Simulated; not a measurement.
## Mo: geometry relaxation (part 1 of 2)

The run: geometry relaxation of Mo (slab, 3 atoms in the cell). Method and program: DFT, PBE, dispersion d3bj, plane waves, PAW, no spin polarisation.

Figures and captions count atoms from 1; the log counts them from 0 in places.

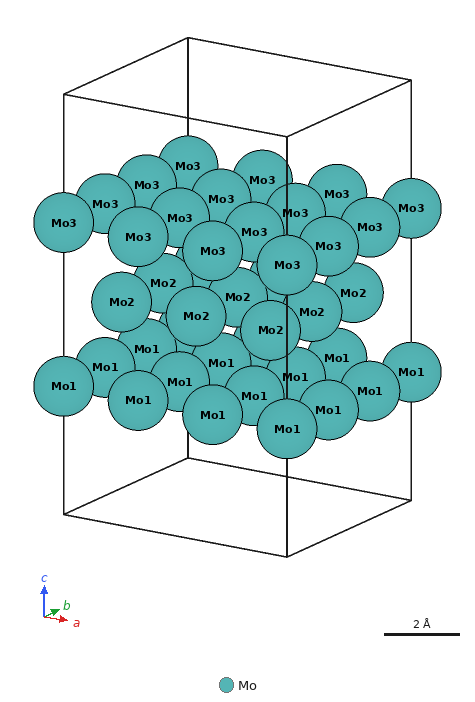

*The starting structure (spheres-only view of the 3 × 3 repeat of the cell, with the vacuum cut short, seen slightly off an axis; atoms are numbered from 1 in the order of the input).*

## Input file
```yaml
crystal:
  lattice:
    - [2.7373676503, 0.0, 0.0]
    - [-0.9124558834, 2.5808149708, 0.0]
    - [0.0, 0.0, 20.4701]
  atoms:
    - { symbol: Mo, position: [0.0, 0.0, 0.390813854] }
    - { symbol: Mo, position: [0.5, 0.5, 0.5] }
    - { symbol: Mo, position: [0.0, 0.0, 0.609186146] }
kpoints:
  mp_grid: { grid: [13, 13, 1] }
scf:
  occupations: { method: fermi_dirac, width: 0.1 }
hamiltonian:
  xc: pbe
  pseudopotentials: { kind: paw }
  dispersion: d3bj
output:
  forces: true
  stress: true
  eigenvalues: true
  write_density: true
  write_potential: true
  elf: true
  volumetric_format: npy
relax:
  f_tol: 0.01
  max_steps: 40
efield:
  axis: 3
  amplitude: 0
  dipole_correction: true
```

Launch command:
```bash
dft run input.yaml --threads 1 --pin off --max-ram 3584MiB --backend cpu --events-out ev --progress --plain --runs-dir out
```

## Log
```
Warning: output.stress: scf.convergence.dr2_threshold = 1e-7 eV (the SCF's general default) is looser than the 3e-10 eV advised for a printed stress (1e-10 eV for each atom of the cell: 3). What an SCF threshold leaves in a stress goes as its square root, and in the free energy as the threshold itself, and one threshold admits the most on a small cell: of the crystals measured, under no hybrid functional and no lock of the moments, on runs that ended without the residual-converged pass, on stresses that held no estimate of that error, the worst erred by over 100 MPa in a component at 1e-7 eV an atom and by under 5 at 1e-10. Every solve of this run answers to scf.convergence.dr2_threshold, and the tensor of one is reported: a single SCF on the reported geometry and on this run's grids (its basis.xc_grid and basis.ecutrho_ratio typed), with scf.convergence.dr2_threshold at 3e-10 eV or tighter, prints it and tightens no other solve. Else set scf.convergence.dr2_threshold to 3e-10 eV or tighter. The threshold is an SCF's pass mark: one that does not reach it within its budget of iterations ends unconverged, or closes short of it on a stop that the run arms, and scf.convergence.dr2_threshold's page says what that costs each kind of run
Engine: dft, x86_64-unknown-linux-gnu
Pseudopotentials: kind: paw
Pseudopotential: Mo, paw, valence charge 14, recommended cutoff 420 eV (normal), Mo.paw
Functional definition: PBE
  parameter kappa = 0.804
  parameter beta = 0.06672455060314922
  exchange = pbe_x(kappa = kappa, mu = beta*pi^2/3)
  correlation = pbe_c(beta = beta)
Crystal: 3 atoms, lattice volume = 144.614 Å³
Basis set: ecut = 420 eV, 2871 PW (Γ), exchange–correlation on 40×40×288 points (8 copies of the dense FFT grid, shifted against one another)
Bands: 26, of which v1, the nominal top of the filled ones, is band 21 counted from 1 (20 counted from 0)
Symmetry: 4 space group operations
k-points: 49 of 169
Non-local potential: Mo, projectors of the file, l = 0: 3, l = 1: 2, l = 2: 2, l = 3: 1
PAW form: soft (Blöchl's): semilocal exchange-correlation on the pseudo side does not see the compensation charge
PAW one-centre angular grid: Mo, 590 points (default); XC on 64 Gauss nodes
Initial density: superposition of atomic densities (neutral atoms: chi_scale 0, normalization atom), corrected by the library's trained network
Initial wavefunctions: pseudopotential atomic-orbital guess
Functional: x = pbe(κ = 0.804, μ = 0.2195149727645171), c = pbe(β = 0.06672455060314922)
SCF iter   1: F=—  HF=-14866.898459 eV  |F-HF|=—  |Δ(HF+E_count)|=         —  Δρ=5.58e-3  dr2=1.68e-1  ethr=1.77e-3  p=0.000 e·Å  D=6.05e-14 V/Å  ΔV_dip=-0.00 eV  dr2_dipole=1.91e-8  V_vac-E_F(+/−)=4.93/4.93 eV  ⟨swp⟩=8.3  Hψ=13898  notcnv=0  defer=1
efield: sawtooth ramp at fractional position 0.9500 (placed from the atoms, in the widest stretch of the axis that holds none; the zero of the levels goes with the place), width 0.1000; the density the first Hamiltonian is built on has a dipole p = 0.000 e·Å; the dipole correction subtracts the counter field D = 6.05e-14 V/Å, which shifts the + side's vacuum level by -0.00 eV against the − side's; the planar-averaged density in the ramp window peaks in size at 5.7e-5 e/Å³
automatic band count: the SCF goes on with 31 bands, as 26 were too few: the levels above may hold too much charge
preconditioner: auto → LDOS  [metal: Δε(μ)=0.016 eV  Ē_g=5.334 eV  σ=0.100 eV  W_gap=0.04  n_scr=14 (ndim 8)  ℏωp=13.1 eV  f_vac=0.578  D(μ)=3.26/eV (n_scr^D=12)  β→1.0]
SCF iter   2: F=—  HF=-14866.891117 eV  |F-HF|=—  |Δ(HF+E_count)|=   7.34e-3  Δρ=2.78e-3  dr2=3.53e-2  ethr=4.01e-4  p=0.000 e·Å  D=3.44e-5 V/Å  ΔV_dip=-0.00 eV  dr2_dipole=2.10e-8  V_vac-E_F(+/−)=4.70/4.70 eV  ⟨swp⟩=2.3  Hψ=2514  notcnv=0  defer=18
SCF iter   3: F=—  HF=-14866.887783 eV  |F-HF|=—  |Δ(HF+E_count)|=   3.33e-3  Δρ=4.59e-4  dr2=1.34e-3  ethr=8.39e-5  p=0.000 e·Å  D=8.79e-6 V/Å  ΔV_dip=-0.00 eV  dr2_dipole=4.25e-9  V_vac-E_F(+/−)=4.72/4.72 eV  ⟨swp⟩=2.0  Hψ=1987  notcnv=0  defer=18
SCF iter   4: F=—  HF=-14866.887681 eV  |F-HF|=—  |Δ(HF+E_count)|=   1.02e-4  Δρ=1.31e-4  dr2=3.23e-5  ethr=3.18e-6  p=0.000 e·Å  D=5.04e-6 V/Å  ΔV_dip=-0.00 eV  dr2_dipole=2.15e-11  V_vac-E_F(+/−)=4.70/4.70 eV  ⟨swp⟩=2.4  Hψ=2029  notcnv=0  defer=18
SCF iter   5: F=—  HF=-14866.887685 eV  |F-HF|=—  |Δ(HF+E_count)|=   4.53e-6  Δρ=4.63e-5  dr2=6.38e-6  ethr=7.69e-8  p=0.000 e·Å  D=1.55e-6 V/Å  ΔV_dip=-0.00 eV  dr2_dipole=1.40e-11  V_vac-E_F(+/−)=4.69/4.69 eV  ⟨swp⟩=3.2  Hψ=2744  notcnv=0  defer=18
SCF iter   6: F=-14866.887687 eV  HF=-14866.887687 eV  |F-HF|=8.00e-8  |Δ(HF+E_count)|=   2.11e-6  Δρ=1.73e-5  dr2=5.32e-7  ethr=5.95e-9  p=0.000 e·Å  D=1.05e-6 V/Å  ΔV_dip=-0.00 eV  dr2_dipole=5.13e-15  V_vac-E_F(+/−)=4.69/4.69 eV  ⟨swp⟩=17.2  Hψ=13293  notcnv=0
SCF 1 converged in 6 iterations: F = -14866.887687 eV  dr2 = 5.32e-7
  greatest PAW one-centre occupation: 0.998 electrons in one spin orbital (limit 2), on the Mo atom at site 0 (counted from 0), in its partial waves of l = 0
relax step   1: F+E_penalty+E_count = -14866.88768707 eV  Δ(F+E_penalty+E_count) = +0.000e0 eV  max|allowed force component| = 7.636e-1 eV/Å  Δτ_max = 0.0000 Å  (6 SCF iters, dr2 threshold 2.50e-6 eV, accepted)
Bands: 31, of which v1, the nominal top of the filled ones, is band 21 counted from 1 (20 counted from 0)
Initial density: handed on by an earlier stage of this run
Initial wavefunctions: those handed on with the density
SCF iter   1: F=—  HF=-14866.993656 eV  |F-HF|=—  |Δ(HF+E_count)|=         —  Δρ=2.03e-2  dr2=1.86e0  ethr=3.10e-3  p=0.000 e·Å  D=1.05e-6 V/Å  ΔV_dip=-0.00 eV  dr2_dipole=4.45e-11  V_vac-E_F(+/−)=4.76/4.76 eV  ⟨swp⟩=6.9  Hψ=6064  notcnv=0  defer=5
efield: sawtooth ramp at fractional position 0.9500 (handed on by an earlier solve), width 0.1000; the density the first Hamiltonian is built on has a dipole p = 0.000 e·Å; the dipole correction subtracts the counter field D = 1.05e-6 V/Å, which shifts the + side's vacuum level by -0.00 eV against the − side's; the planar-averaged density in the ramp window peaks in size at 5.0e-6 e/Å³
preconditioner: auto → LDOS  [metal: Δε(μ)=0.022 eV  Ē_g=5.764 eV  σ=0.100 eV  W_gap=0.05  n_scr=14 (ndim 8)  ℏωp=13.1 eV  f_vac=0.599  D(μ)=3.07/eV (n_scr^D=12)  β→1.0]
SCF iter   2: F=—  HF=-14866.890352 eV  |F-HF|=—  |Δ(HF+E_count)|=   1.03e-1  Δρ=6.50e-3  dr2=1.25e-1  ethr=3.10e-3  p=-0.000 e·Å  D=-7.54e-6 V/Å  ΔV_dip=0.00 eV  dr2_dipole=1.77e-9  V_vac-E_F(+/−)=4.65/4.65 eV  ⟨swp⟩=2.0  Hψ=2272  notcnv=0  defer=29
SCF iter   3: F=—  HF=-14866.878478 eV  |F-HF|=—  |Δ(HF+E_count)|=   1.19e-2  Δρ=2.19e-3  dr2=1.31e-2  ethr=2.97e-4  p=-0.000 e·Å  D=-3.87e-6 V/Å  ΔV_dip=0.00 eV  dr2_dipole=3.48e-10  V_vac-E_F(+/−)=4.65/4.65 eV  ⟨swp⟩=2.0  Hψ=2300  notcnv=0  defer=29
SCF iter   4: F=—  HF=-14866.878073 eV  |F-HF|=—  |Δ(HF+E_count)|=   4.05e-4  Δρ=3.99e-4  dr2=3.80e-4  ethr=3.11e-5  p=-0.000 e·Å  D=-2.04e-6 V/Å  ΔV_dip=0.00 eV  dr2_dipole=7.76e-11  V_vac-E_F(+/−)=4.66/4.66 eV  ⟨swp⟩=2.0  Hψ=2114  notcnv=0  defer=29
SCF iter   5: F=—  HF=-14866.878115 eV  |F-HF|=—  |Δ(HF+E_count)|=   4.27e-5  Δρ=1.51e-4  dr2=4.37e-5  ethr=9.04e-7  p=-0.000 e·Å  D=-6.50e-7 V/Å  ΔV_dip=0.00 eV  dr2_dipole=3.08e-13  V_vac-E_F(+/−)=4.66/4.66 eV  ⟨swp⟩=3.2  Hψ=2713  notcnv=0  defer=29
SCF iter   6: F=-14866.878121 eV  HF=-14866.878122 eV  |F-HF|=1.62e-6  |Δ(HF+E_count)|=   6.91e-6  Δρ=5.17e-5  dr2=5.13e-6  ethr=8.68e-8  p=-0.000 e·Å  D=-5.87e-7 V/Å  ΔV_dip=0.00 eV  dr2_dipole=2.52e-13  V_vac-E_F(+/−)=4.66/4.66 eV  ⟨swp⟩=20.4  Hψ=15020  notcnv=0
SCF 2 converged in 6 iterations: F = -14866.878121 eV  dr2 = 5.13e-6
relax step   2: F+E_penalty+E_count = -14866.87812067 eV  Δ(F+E_penalty+E_count) = +9.566e-3 eV  max|allowed force component| = 9.713e-1 eV/Å  Δτ_max = 0.1950 Å  (6 SCF iters, dr2 threshold 3.64e-5 eV, rejected (line search))
iter 1 solved again at ethr=1.31e-3 eV; its pass at ethr=3.10e-3 eV (dr2=5.51e-1 eV) is discarded
SCF iter   1: F=—  HF=-14867.000641 eV  |F-HF|=—  |Δ(HF+E_count)|=         —  Δρ=1.06e-2  dr2=5.27e-1  ethr=1.31e-3  p=-0.000 e·Å  D=-5.87e-7 V/Å  ΔV_dip=0.00 eV  dr2_dipole=2.12e-12  V_vac-E_F(+/−)=4.62/4.62 eV  ⟨swp⟩=1.1  Hψ=6185  notcnv=0  defer=26
efield: sawtooth ramp at fractional position 0.9500 (handed on by an earlier solve), width 0.1000; the density the first Hamiltonian is built on has a dipole p = -0.000 e·Å; the dipole correction subtracts the counter field D = -5.87e-7 V/Å, which shifts the + side's vacuum level by +0.00 eV against the − side's; the planar-averaged density in the ramp window peaks in size at 5.1e-6 e/Å³
preconditioner: auto → LDOS  [metal: Δε(μ)=0.013 eV  Ē_g=5.479 eV  σ=0.100 eV  W_gap=0.03  n_scr=14 (ndim 8)  ℏωp=13.1 eV  f_vac=0.590  D(μ)=2.88/eV (n_scr^D=12)  β→1.0]
SCF iter   2: F=—  HF=-14866.983429 eV  |F-HF|=—  |Δ(HF+E_count)|=   1.72e-2  Δρ=6.07e-3  dr2=2.11e-1  ethr=1.26e-3  p=0.000 e·Å  D=1.47e-6 V/Å  ΔV_dip=-0.00 eV  dr2_dipole=3.94e-10  V_vac-E_F(+/−)=4.70/4.70 eV  ⟨swp⟩=2.1  Hψ=2050  notcnv=0  defer=26
SCF iter   3: F=—  HF=-14866.967992 eV  |F-HF|=—  |Δ(HF+E_count)|=   1.54e-2  Δρ=1.32e-3  dr2=6.89e-3  ethr=5.02e-4  p=0.000 e·Å  D=1.49e-6 V/Å  ΔV_dip=-0.00 eV  dr2_dipole=2.24e-10  V_vac-E_F(+/−)=4.68/4.68 eV  ⟨swp⟩=2.1  Hψ=2508  notcnv=0  defer=23
SCF iter   4: F=—  HF=-14866.967323 eV  |F-HF|=—  |Δ(HF+E_count)|=   6.69e-4  Δρ=2.56e-4  dr2=9.33e-5  ethr=1.64e-5  p=0.000 e·Å  D=5.66e-7 V/Å  ΔV_dip=-0.00 eV  dr2_dipole=3.78e-11  V_vac-E_F(+/−)=4.67/4.67 eV  ⟨swp⟩=2.0  Hψ=1821  notcnv=0  defer=23
SCF iter   5: F=—  HF=-14866.967341 eV  |F-HF|=—  |Δ(HF+E_count)|=   1.87e-5  Δρ=7.78e-5  dr2=5.79e-6  ethr=2.22e-7  p=0.000 e·Å  D=1.93e-7 V/Å  ΔV_dip=-0.00 eV  dr2_dipole=3.52e-12  V_vac-E_F(+/−)=4.67/4.67 eV  ⟨swp⟩=3.3  Hψ=2943  notcnv=0  defer=23
SCF iter   6: F=—  HF=-14866.967347 eV  |F-HF|=—  |Δ(HF+E_count)|=   5.58e-6  Δρ=1.60e-5  dr2=3.16e-7  ethr=1.38e-8  p=0.000 e·Å  D=1.21e-7 V/Å  ΔV_dip=-0.00 eV  dr2_dipole=1.13e-12  V_vac-E_F(+/−)=4.67/4.67 eV  ⟨swp⟩=2.8  Hψ=2629  notcnv=0  defer=23
SCF iter   7: F=-14866.967348 eV  HF=-14866.967348 eV  |F-HF|=1.70e-9  |Δ(HF+E_count)|=   5.82e-7  Δρ=4.74e-6  dr2=7.06e-8  ethr=2.38e-10  p=-0.000 e·Å  D=-1.56e-7 V/Å  ΔV_dip=0.00 eV  dr2_dipole=9.21e-14  V_vac-E_F(+/−)=4.67/4.67 eV  ⟨swp⟩=17.3  Hψ=12811  notcnv=0
SCF 3 converged in 7 iterations: F = -14866.967348 eV  dr2 = 7.06e-8
relax step   3: F+E_penalty+E_count = -14866.96734757 eV  Δ(F+E_penalty+E_count) = -7.966e-2 eV  max|allowed force component| = 3.703e-2 eV/Å  Δτ_max = 0.0951 Å  (7 SCF iters, accepted)
SCF iter   1: F=—  HF=-14866.967537 eV  |F-HF|=—  |Δ(HF+E_count)|=         —  Δρ=4.33e-4  dr2=8.73e-4  ethr=2.13e-5  p=-0.000 e·Å  D=-1.56e-7 V/Å  ΔV_dip=0.00 eV  dr2_dipole=4.97e-12  V_vac-E_F(+/−)=4.67/4.67 eV  ⟨swp⟩=2.0  Hψ=2713  notcnv=0  defer=25
efield: sawtooth ramp at fractional position 0.9500 (handed on by an earlier solve), width 0.1000; the density the first Hamiltonian is built on has a dipole p = -0.000 e·Å; the dipole correction subtracts the counter field D = -1.56e-7 V/Å, which shifts the + side's vacuum level by +0.00 eV against the − side's; the planar-averaged density in the ramp window peaks in size at 5.6e-6 e/Å³
preconditioner: auto → LDOS  [metal: Δε(μ)=0.042 eV  Ē_g=5.500 eV  σ=0.100 eV  W_gap=0.10  n_scr=14 (ndim 8)  ℏωp=13.1 eV  f_vac=0.590  D(μ)=2.98/eV (n_scr^D=12)  β→1.0]
SCF iter   2: F=—  HF=-14866.967498 eV  |F-HF|=—  |Δ(HF+E_count)|=   3.87e-5  Δρ=1.91e-4  dr2=1.84e-4  ethr=2.08e-6  p=0.000 e·Å  D=6.72e-7 V/Å  ΔV_dip=-0.00 eV  dr2_dipole=2.28e-11  V_vac-E_F(+/−)=4.66/4.66 eV  ⟨swp⟩=1.8  Hψ=2039  notcnv=0  defer=25
SCF iter   3: F=—  HF=-14866.967485 eV  |F-HF|=—  |Δ(HF+E_count)|=   1.33e-5  Δρ=5.03e-5  dr2=1.05e-5  ethr=4.39e-7  p=0.000 e·Å  D=6.99e-9 V/Å  ΔV_dip=-0.00 eV  dr2_dipole=3.97e-15  V_vac-E_F(+/−)=4.66/4.66 eV  ⟨swp⟩=2.0  Hψ=1866  notcnv=0  defer=25
SCF iter   4: F=—  HF=-14866.967502 eV  |F-HF|=—  |Δ(HF+E_count)|=   1.71e-5  Δρ=9.39e-6  dr2=1.24e-7  ethr=2.50e-8  p=0.000 e·Å  D=9.77e-8 V/Å  ΔV_dip=-0.00 eV  dr2_dipole=2.26e-15  V_vac-E_F(+/−)=4.66/4.66 eV  ⟨swp⟩=2.0  Hψ=1848  notcnv=0  defer=25
SCF iter   5: F=-14866.967502 eV  HF=-14866.967502 eV  |F-HF|=1.28e-8  |Δ(HF+E_count)|=   8.02e-8  Δρ=3.04e-6  dr2=9.89e-9  ethr=2.38e-10  p=-0.000 e·Å  D=-4.30e-8 V/Å  ΔV_dip=0.00 eV  dr2_dipole=1.06e-13  V_vac-E_F(+/−)=4.66/4.66 eV  ⟨swp⟩=15.7  Hψ=12241  notcnv=0
SCF 4 converged in 5 iterations: F = -14866.967502 eV  dr2 = 9.89e-9
relax step   4: F+E_penalty+E_count = -14866.96750212 eV  Δ(F+E_penalty+E_count) = -1.545e-4 eV  max|allowed force component| = 4.010e-4 eV/Å  Δτ_max = 0.0041 Å  (5 SCF iters, accepted)
```

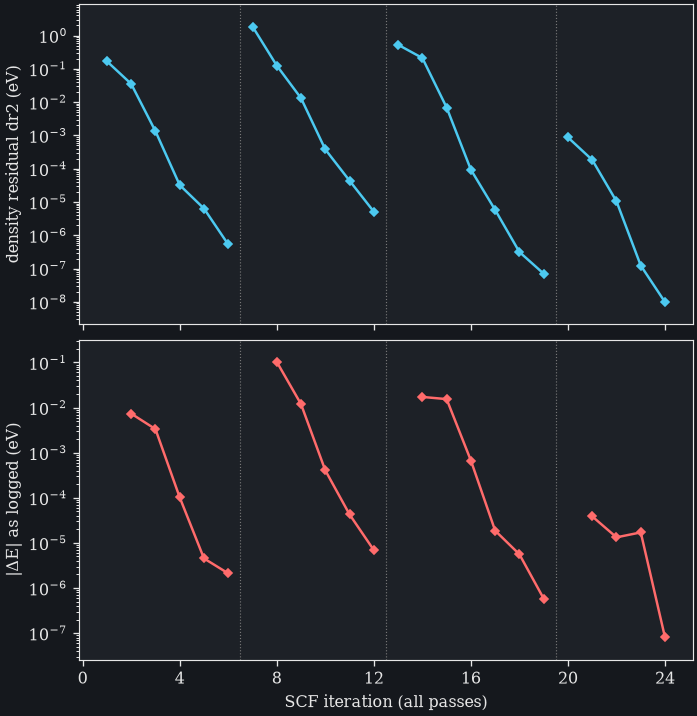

*Convergence of the self-consistent field: density residual dr2 and size of the energy change against the SCF iteration. The dotted lines part the SCF passes of the relaxation: geometry steps, rejected trials and re-solves on a re-selected basis.*

The passes take 6, 6, 7 and 5 iterations.

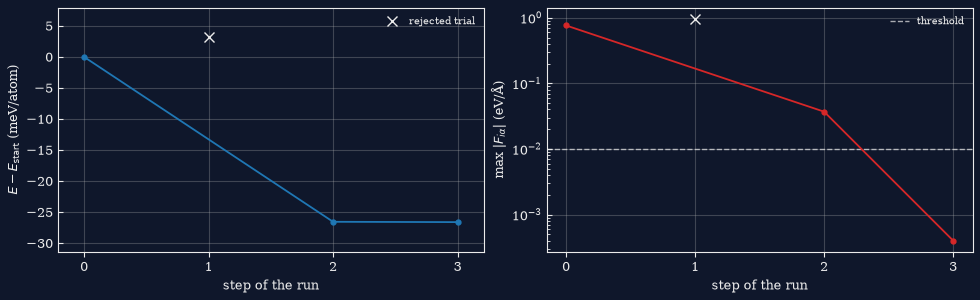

*Progress of the relaxation, step by step (the first geometry is step 0 here and step 1 in the log).*

The run behind this (3 atoms in its input) needed 60 s of wall time on one thread of Intel Xeon 6975P-C (Granite Rapids), with a peak memory of 0.5 GiB. The host was shared, and the program was a development build.
